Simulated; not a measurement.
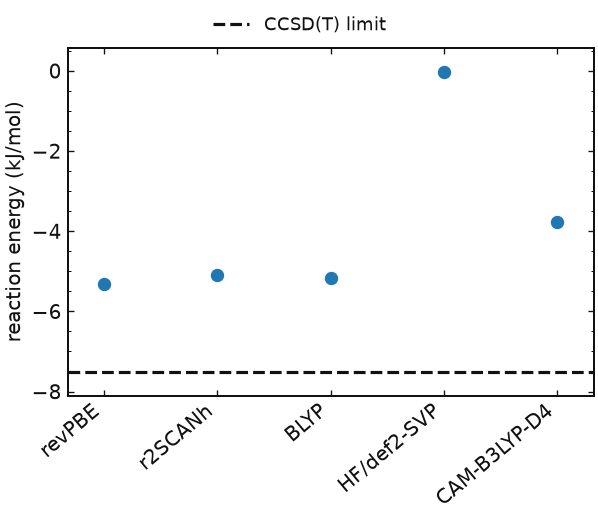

Electronic reaction energy of CH₃ClOSi (ClC1O[SiH2]1) + HBr (Br) → CH₃BrOSi (BrC1O[SiH2]1) + HCl (Cl) (SMILES in brackets) at several levels (functionals in def2-TZVPP unless a basis is named), isolated molecules at PBE0-D4 triple-zeta geometries, minima by their frequencies, no zero-point or thermal terms. The line is frozen-core CCSD(T) at the basis limit (MP2 extrapolated from triple and quadruple zeta, plus CCSD(T) less MP2 in a smaller set). No dispersion term is added to revPBE, r2SCANh and BLYP. The distance of HF/def2-SVP to the limit includes basis error.

Question: Which level comes closest to the line (CCSD(T) limit), and which misses most?

Answer: Closest revPBE (−5.3 kJ/mol), against −7.5 kJ/mol; farthest HF/def2-SVP (0.0 kJ/mol).

Question: What range do the values span, the line included?

Answer: From −7.5 kJ/mol (CCSD(T) limit) to 0.0 kJ/mol (HF/def2-SVP).

Caveats: no scalar relativity up to krypton; outer-core shells are correlated without core-valence functions, which makes the correlated values less sure.
